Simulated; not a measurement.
**Nudged elastic band, with input and output: CH3FNSi (charge −1)**

- system: CH3FNSi, charge −1, SMILES N=C[SiH-]F
- method: RKS r2SCAN-D4/def2-SVP

It belongs to a series of runs on one base structure; here: band between the two ends. Figures and captions count atoms from 1; the log counts them from 0 in places.

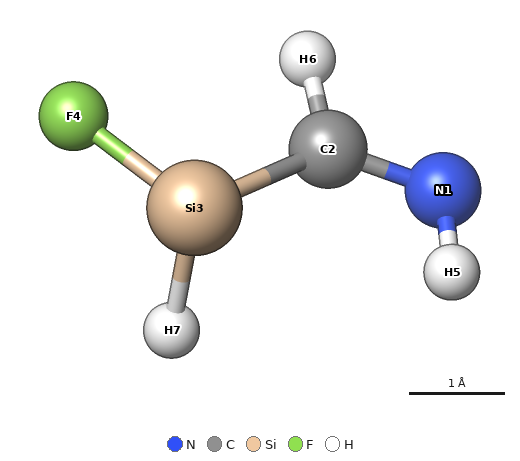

The structure as given in the input (ball-and-stick view, seen at an oblique angle; atoms are numbered from 1 in the order of the input). Bond lengths as drawn: C–H 1.12 Å, C–N 1.29 Å, C–Si 1.93 Å, F–Si 1.71 Å, H–N 1.04 Å and H–Si 1.56 Å.

### Input file
```yaml
crystal:
  periodic: [false, false, false]
  atoms:
    - { symbol: "N", position_ang: [0.82245, 0.754667, -1.34802] }
    - { symbol: C, position_ang: [-0.016852, 0.585639, -0.376615] }
    - { symbol: Si, position_ang: [0.098174, -0.541628, 1.188398] }
    - { symbol: F, position_ang: [-1.483017, -0.316271, 1.785534] }
    - { symbol: H, position_ang: [1.592232, 0.07237, -1.209543] }
    - { symbol: H, position_ang: [-0.890946, 1.288981, -0.403578] }
    - { symbol: H, position_ang: [-0.122031, -1.843758, 0.363824] }
total_charge: -1
basis:
  gaussian: { orbitals: def2-SVP }
hamiltonian:
  xc: r2scan
  dispersion: d4
neb:
  order_check: false
  images: 5
  f_tol: 0.05
  max_iterations: 52
  final_atoms:
    - { symbol: "N", position_ang: [1.21413244, 0.31685032, -1.10573409] }
    - { symbol: C, position_ang: [0.21629431, 0.34993305, -0.28015004] }
    - { symbol: Si, position_ang: [-0.01351044, -0.64694681, 1.35375115] }
    - { symbol: F, position_ang: [-1.63573287, -0.1802247, 1.63336167] }
    - { symbol: H, position_ang: [1.0820336, 1.04230634, -1.82964066] }
    - { symbol: H, position_ang: [-0.59825714, 1.12160324, -0.41176311] }
    - { symbol: H, position_ang: [-0.26494989, -2.00352144, 0.64017509] }
  initial_path:
    images:
      - { positions_ang: [[0.82245, 0.754667, -1.34802], [-0.016852, 0.585639, -0.376615], [0.098174, -0.541628, 1.188398], [-1.483017, -0.316271, 1.785534], [1.592232, 0.07237, -1.209543], [-0.890946, 1.288981, -0.403578], [-0.122031, -1.843758, 0.363824]] }
      - { positions_ang: [[0.93748177, 0.73451384, -1.23797243], [0.02628067, 0.57538763, -0.34092715], [0.04110482, -0.51749345, 1.20730048], [-1.57360765, -0.39433187, 1.69469038], [1.40083294, 0.13117635, -1.45095537], [-0.78377318, 1.33092545, -0.39388239], [-0.04830937, -1.86017796, 0.52174649]] }
      - { positions_ang: [[1.05251354, 0.71436069, -1.12792487], [0.06941334, 0.56513627, -0.3052393], [-0.01596436, -0.4933589, 1.22620296], [-1.6641983, -0.47239275, 1.60384676], [1.20943389, 0.1899827, -1.69236774], [-0.67660037, 1.3728699, -0.38418679], [0.02541227, -1.87659791, 0.67966897]] }
      - { positions_ang: [[1.16754531, 0.69420753, -1.0178773], [0.11254601, 0.5548849, -0.26955146], [-0.07303354, -0.46922435, 1.24510544], [-1.75478895, -0.55045362, 1.51300314], [1.01803483, 0.24878906, -1.9337801], [-0.56942755, 1.41481435, -0.37449118], [0.0991339, -1.89301787, 0.83759146]] }
      - { positions_ang: [[1.18307435, 0.56842179, -1.0471629], [0.14712877, 0.48656762, -0.27308432], [-0.0531925, -0.52846517, 1.28132068], [-1.71510359, -0.42704398, 1.55312265], [1.03936775, 0.51329482, -1.89906696], [-0.57903742, 1.31707731, -0.38691516], [-0.02222736, -1.92985239, 0.771786]] }
      - { positions_ang: [[1.19860339, 0.44263606, -1.07644849], [0.18171154, 0.41825033, -0.27661718], [-0.03335147, -0.58770599, 1.31753591], [-1.67541823, -0.30363434, 1.59324216], [1.06070068, 0.77780058, -1.86435381], [-0.58864728, 1.21934028, -0.39933914], [-0.14358863, -1.96668692, 0.70598054]] }
      - { positions_ang: [[1.21413244, 0.31685032, -1.10573409], [0.21629431, 0.34993305, -0.28015004], [-0.01351044, -0.64694681, 1.35375115], [-1.63573287, -0.1802247, 1.63336167], [1.0820336, 1.04230634, -1.82964066], [-0.59825714, 1.12160324, -0.41176311], [-0.26494989, -2.00352144, 0.64017509]] }
```

Command:
```bash
dft run input.yaml --threads 1 --pin off --max-ram 2048MiB --backend cpu --events-out ev --progress --plain --runs-dir out
```

### What the program printed
```
Engine: dft, x86_64-unknown-linux-gnu
Functional definition: r2SCAN
  parameter k0 = 0.174
  parameter k1 = 0.065
  parameter a1 = 4.9479
  exchange = r2scan_x(k0 = k0, k1 = k1, a1 = a1)
  correlation = r2scan_c
848 factors; their error is unknown
mean field evaluation 1: about -13159.0404 eV, gradient 2.9e1 eV
mean field evaluation 2: about -13153.3281 eV, gradient 5.6e1 eV
mean field evaluation 4: about -13161.0690 eV, gradient 4.4e0 eV
mean field evaluation 8: about -13161.1146 eV, gradient 5.0e-2 eV
mean field evaluation 16: about -13161.0495 eV, gradient 8.4e-5 eV
mean field -13161.04951917 eV, -483.6596489496 hartree, gradient 9.9e-6 eV, S^2 0.000000; 0 other end points of the search recorded, 0 dependent functions left out
the calculation of the forces begins
reference -13161.04952739 eV, -483.6596492519 hartree; 20, 20 occupied and 55, 55 virtual orbitals, 848 factors
848 factors; their error is unknown
mean field evaluation 32: about -13160.8518 eV, gradient 1.9e-3 eV
mean field -13160.85176891 eV, -483.6523817617 hartree, gradient 1.5e-5 eV, S^2 0.000000; 0 other end points of the search recorded, 0 dependent functions left out
[... from here on the field's lines of each further geometry are left out, up to the last ...]
NEB iter   1: max|band force component| = 1.714e1 eV/Å  barrier→ = 3.5412 eV  barrier← = 3.3433 eV  Δτ_max = 0.1933 Å  (213 SCF iters)
NEB iter   2: max|band force component| = 2.005e0 eV/Å  barrier→ = 1.8736 eV  barrier← = 1.6757 eV  Δτ_max = 0.1891 Å  (176 SCF iters)
NEB iter   3: max|band force component| = 1.755e0 eV/Å  barrier→ = 1.9134 eV  barrier← = 1.7155 eV  Δτ_max = 0.1132 Å  (170 SCF iters)
NEB iter   4: max|band force component| = 1.462e0 eV/Å  barrier→ = 1.7242 eV  barrier← = 1.5263 eV  Δτ_max = 0.0482 Å  (153 SCF iters)
NEB iter   5: max|band force component| = 6.729e-1 eV/Å  barrier→ = 1.6449 eV  barrier← = 1.4470 eV  Δτ_max = 0.1246 Å  (156 SCF iters)
NEB iter   6: max|band force component| = 1.571e0 eV/Å  barrier→ = 1.4805 eV  barrier← = 1.2826 eV  CI = image 3  Δτ_max = 0.1231 Å  (163 SCF iters)
NEB iter   7: max|band force component| = 4.504e-1 eV/Å  barrier→ = 1.6754 eV  barrier← = 1.4775 eV  CI = image 3  Δτ_max = 0.0583 Å  (157 SCF iters)
NEB iter   8: max|band force component| = 4.040e-1 eV/Å  barrier→ = 1.6454 eV  barrier← = 1.4475 eV  CI = image 3  Δτ_max = 0.0613 Å  (157 SCF iters)
NEB iter   9: max|band force component| = 1.641e-1 eV/Å  barrier→ = 1.6225 eV  barrier← = 1.4246 eV  CI = image 3  Δτ_max = 0.0772 Å  (155 SCF iters)
NEB iter  10: max|band force component| = 1.840e-1 eV/Å  barrier→ = 1.6030 eV  barrier← = 1.4051 eV  CI = image 3  Δτ_max = 0.0387 Å  (153 SCF iters)
NEB iter  11: max|band force component| = 1.684e-1 eV/Å  barrier→ = 1.5952 eV  barrier← = 1.3973 eV  CI = image 3  Δτ_max = 0.0582 Å  (154 SCF iters)
NEB iter  12: max|band force component| = 1.713e-1 eV/Å  barrier→ = 1.5859 eV  barrier← = 1.3880 eV  CI = image 3  Δτ_max = 0.0511 Å  (154 SCF iters)
NEB iter  13: max|band force component| = 1.467e-1 eV/Å  barrier→ = 1.5800 eV  barrier← = 1.3821 eV  CI = image 3  Δτ_max = 0.0256 Å  (152 SCF iters)
NEB iter  14: max|band force component| = 1.354e-1 eV/Å  barrier→ = 1.5748 eV  barrier← = 1.3769 eV  CI = image 3  Δτ_max = 0.0124 Å  (155 SCF iters)
NEB iter  15: max|band force component| = 9.837e-2 eV/Å  barrier→ = 1.5723 eV  barrier← = 1.3744 eV  CI = image 3  Δτ_max = 0.0112 Å  (160 SCF iters)
NEB iter  16: max|band force component| = 9.477e-2 eV/Å  barrier→ = 1.5707 eV  barrier← = 1.3728 eV  CI = image 3  Δτ_max = 0.0069 Å  (160 SCF iters)
NEB iter  17: max|band force component| = 8.536e-2 eV/Å  barrier→ = 1.5695 eV  barrier← = 1.3715 eV  CI = image 3  Δτ_max = 0.0078 Å  (151 SCF iters)
NEB iter  18: max|band force component| = 7.820e-2 eV/Å  barrier→ = 1.5682 eV  barrier← = 1.3703 eV  CI = image 3  Δτ_max = 0.0091 Å  (151 SCF iters)
NEB iter  19: max|band force component| = 6.858e-2 eV/Å  barrier→ = 1.5669 eV  barrier← = 1.3690 eV  CI = image 3  Δτ_max = 0.0103 Å  (149 SCF iters)
NEB iter  20: max|band force component| = 5.945e-2 eV/Å  barrier→ = 1.5657 eV  barrier← = 1.3677 eV  CI = image 3  Δτ_max = 0.0105 Å  (149 SCF iters)
NEB iter  21: max|band force component| = 4.722e-2 eV/Å  barrier→ = 1.5645 eV  barrier← = 1.3666 eV  CI = image 3  Δτ_max = 0.0119 Å  (150 SCF iters)
NEB iter  22: max|band force component| = 6.902e-2 eV/Å  barrier→ = 1.5638 eV  barrier← = 1.3658 eV  CI = image 3  Δτ_max = 0.0059 Å  (31 SCF iters)
NEB iter  23: max|band force component| = 5.082e-2 eV/Å  barrier→ = 1.5632 eV  barrier← = 1.3653 eV  CI = image 3  Δτ_max = 0.0059 Å  (152 SCF iters)
NEB iter  24: max|band force component| = 3.819e-2 eV/Å  barrier→ = 1.5628 eV  barrier← = 1.3649 eV  CI = image 3  Δτ_max = 0.0052 Å  (153 SCF iters)
NEB iter  25: max|band force component| = 6.131e-2 eV/Å  barrier→ = 1.5625 eV  barrier← = 1.3646 eV  CI = image 3  Δτ_max = 0.0118 Å  (32 SCF iters)
the calculation of the forces begins
reference -13160.76044963 eV, -483.6490258399 hartree; 20, 20 occupied and 55, 55 virtual orbitals, 848 factors
848 factors; their error is unknown
mean field -13159.48744210 eV, -483.6022436762 hartree, gradient 2.3e-5 eV, S^2 0.000000; 1 other end points of the search recorded, 0 dependent functions left out
the calculation of the forces begins
reference -13159.48745102 eV, -483.6022440041 hartree; 20, 20 occupied and 55, 55 virtual orbitals, 848 factors
NEB iter  26: max|band force component| = 2.664e-2 eV/Å  barrier→ = 1.5623 eV  barrier← = 1.3644 eV  CI = image 3  Δτ_max = 0.0000 Å  (305 SCF iters)
```

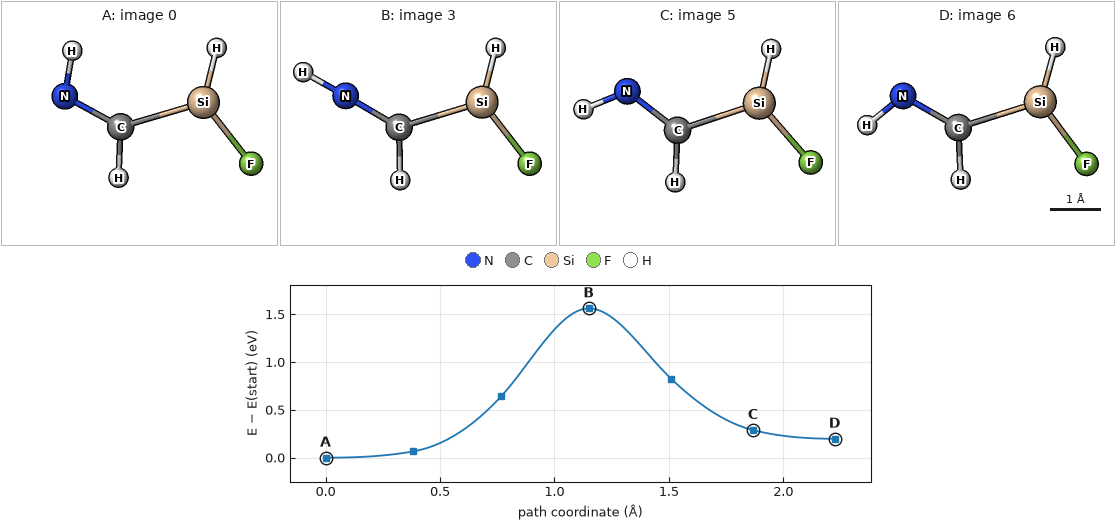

Images of the last band (counted from 0; ball-and-stick, seen at a tilt) above the energy along the path; the line is a cubic interpolation that uses the forces. The highest image is number 3, 1.562 eV above the start and 1.364 eV above the end (the climbing image); the end lies 0.198 eV above the start. The path is 2.23 Å long. The band converged in 26 iterations.

```
Total energy: -13159.52303037 eV, -483.6035515208 hartree
Atom 0 at     0.929927     0.502471    -1.195984 Å, force    -0.016964    -0.027192    -0.021231 eV/Å
Atom 1 at     0.030209     0.461042    -0.312380 Å, force     0.006684     0.011835     0.011289 eV/Å
Atom 2 at     0.027019    -0.544126     1.347504 Å, force    -0.003183    -0.001063    -0.003252 eV/Å
Atom 3 at    -1.592753    -0.247186     1.807571 Å, force     0.000098     0.001919     0.002094 eV/Å
Atom 4 at     1.654064     0.567007    -1.867276 Å, force     0.010672     0.015311     0.011162 eV/Å
Atom 5 at    -0.882589     1.170043    -0.404865 Å, force     0.000113    -0.000106    -0.000118 eV/Å
Atom 6 at    -0.165867    -1.909251     0.625429 Å, force     0.002580    -0.000704     0.000056 eV/Å
Dipole moment:     0.081056     0.238322    -0.506423 e Å
this run last wrote the band of iteration 26 to [file]; this run last wrote the band within `neb.f_tol` of iteration 24 to [file]
```

### The last band as extended XYZ (Å, eV, eV/Å)
```
7
Properties=species:S:1:pos:R:3:forces:R:3 image=0 energy=-13161.08536
N     0.8225    0.7547   -1.3480   -0.0030  -0.0021   0.0046
C    -0.0169    0.5856   -0.3766    0.0032   0.0075  -0.0027
Si    0.0982   -0.5416    1.1884    0.0021  -0.0015   0.0000
F    -1.4830   -0.3163    1.7855   -0.0002   0.0000  -0.0009
H     1.5922    0.0724   -1.2095    0.0022  -0.0017  -0.0013
H    -0.8909    1.2890   -0.4036   -0.0036   0.0000  -0.0006
H    -0.1220   -1.8438    0.3638   -0.0008  -0.0022   0.0010
7
Properties=species:S:1:pos:R:3:forces:R:3 image=1 energy=-13161.01946
N     0.8068    0.8126   -1.3761   -0.0481   0.1093  -0.0736
C     0.0450    0.5138   -0.3714   -0.0409   0.0712  -0.0791
Si    0.0742   -0.5741    1.2418    0.0887   0.0206  -0.1021
F    -1.5273   -0.2299    1.7304    0.1029   0.0158  -0.0375
H     1.6601    0.2282   -1.4040   -0.0971  -0.2305   0.3420
H    -0.8668    1.1684   -0.3304   -0.0560   0.0044   0.0203
H    -0.1920   -1.9189    0.5097    0.0506   0.0092  -0.0700
7
Properties=species:S:1:pos:R:3:forces:R:3 image=2 energy=-13160.44411
N     0.8217    0.7207   -1.3318   -0.9937   1.7485  -1.1762
C     0.0719    0.4595   -0.3224    0.2131  -0.0573  -0.1602
Si    0.0288   -0.5809    1.3255    0.1685  -0.0511  -0.0735
F    -1.5830   -0.2320    1.7816    0.1590   0.0520  -0.1451
H     1.7128    0.3943   -1.6898    0.3091  -1.2975   1.2856
H    -0.8320    1.1593   -0.3442    0.1115  -0.3631   0.2822
H    -0.2202   -1.9209    0.5812    0.0326  -0.0316  -0.0129
7
Properties=species:S:1:pos:R:3:forces:R:3 image=3 energy=-13159.52302
N     0.9299    0.5025   -1.1960   -0.0170  -0.0272  -0.0212
C     0.0302    0.4610   -0.3124    0.0067   0.0118   0.0113
Si    0.0270   -0.5441    1.3475   -0.0032  -0.0011  -0.0033
F    -1.5928   -0.2472    1.8076    0.0001   0.0019   0.0021
H     1.6541    0.5670   -1.8673    0.0107   0.0153   0.0112
H    -0.8826    1.1700   -0.4049    0.0001  -0.0001  -0.0001
H    -0.1659   -1.9093    0.6254    0.0026  -0.0007   0.0001
7
Properties=species:S:1:pos:R:3:forces:R:3 image=4 energy=-13160.25679
N     1.0682    0.3408   -1.0676    1.0298  -1.3224   0.8895
C     0.0334    0.4674   -0.3251    0.0730   0.0295  -0.1155
Si    0.0219   -0.5404    1.3363   -0.0722   0.0779  -0.0551
F    -1.6030   -0.2827    1.8016   -0.0842   0.0050  -0.0078
H     1.4750    0.7461   -1.9048   -1.2451   1.0234  -0.3203
H    -0.8560    1.1801   -0.4571    0.3253   0.1563  -0.4126
H    -0.1395   -1.9113    0.6167   -0.0265   0.0303   0.0220
7
Properties=species:S:1:pos:R:3:forces:R:3 image=5 energy=-13160.79621
N     1.1702    0.2897   -1.0361    0.1938  -0.1356   0.0440
C     0.1127    0.4215   -0.3027    0.1487  -0.1030   0.0224
Si   -0.0051   -0.5767    1.3469   -0.0376  -0.0119   0.0445
F    -1.6381   -0.2894    1.7565   -0.0645   0.0471  -0.0705
H     1.2403    0.9070   -1.8584   -0.4805   0.2531   0.0517
H    -0.7123    1.1779   -0.5067    0.2687  -0.0373  -0.1487
H    -0.1677   -1.9301    0.6004   -0.0287  -0.0125   0.0566
7
Properties=species:S:1:pos:R:3:forces:R:3 image=6 energy=-13160.88744
N     1.2141    0.3169   -1.1057    0.0035   0.0042  -0.0108
C     0.2163    0.3499   -0.2802   -0.0057  -0.0133   0.0026
Si   -0.0135   -0.6469    1.3538   -0.0078   0.0072   0.0089
F    -1.6357   -0.1802    1.6334    0.0111  -0.0017  -0.0033
H     1.0820    1.0423   -1.8296    0.0022  -0.0015   0.0077
H    -0.5983    1.1216   -0.4118   -0.0034   0.0041  -0.0009
H    -0.2650   -2.0035    0.6402    0.0000   0.0010  -0.0042
```

### Key numbers

- outcome: converged
- highest image above the start: 1.562 eV
- highest image above the end: 1.364 eV
- hardware: 1 thread of Intel Xeon (Sapphire Rapids), 192 GiB of memory available, shared host
- wall time: 6.3 min
- peak memory: 0.14 GiB

### Notes

Whether the highest image is a saddle point, and of what order, was not checked.
